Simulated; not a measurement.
# Layer-resolved density of states of two layers of 1T-CrSe₂

The density of states of two layers of 1T-CrSe₂, projected onto the atoms of each layer (PBE-D3(BJ), 24 × 24 k-points in the plane). Symbols along the top name the layers, the dashed line is the Fermi level. The brightest or darkest 1 % of values share one colour.

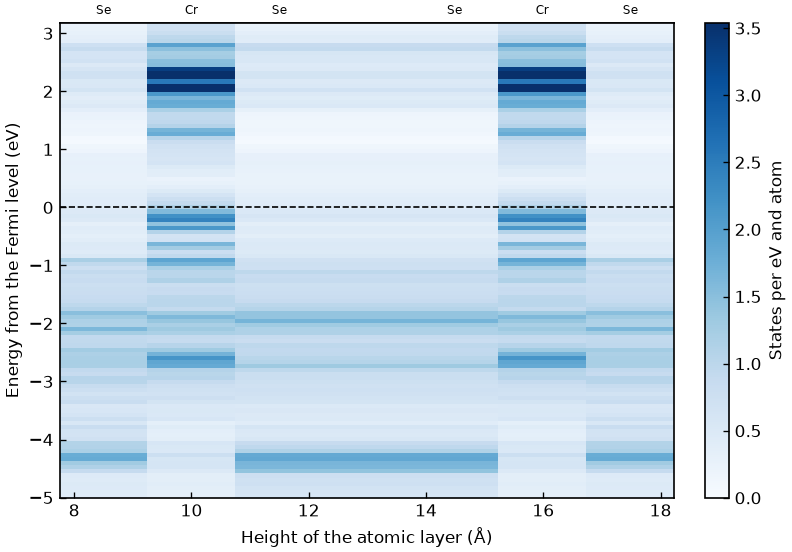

Within 1 eV of the Fermi level the Cr layers at 10.0 and 16.0 Å have the most states, 1.00 per eV and atom, and the Se layers at 8.5, 11.5, 14.5 and 17.5 Å the fewest, 0.41. Only some of the empty bands were computed, so the map stops below the last of them and may lack states near its top. The sheet is a model: the run doesn't tell whether it can be made.

The run (SCF and DOS, PBE-D3(BJ), spin-polarised, CrSe2, 6 atoms, k-mesh 24×24×1, cutoff 420 eV) took 1.7 min on 4 threads of Intel Xeon Platinum 8375C at 2.90GHz (Ice Lake), shared host.
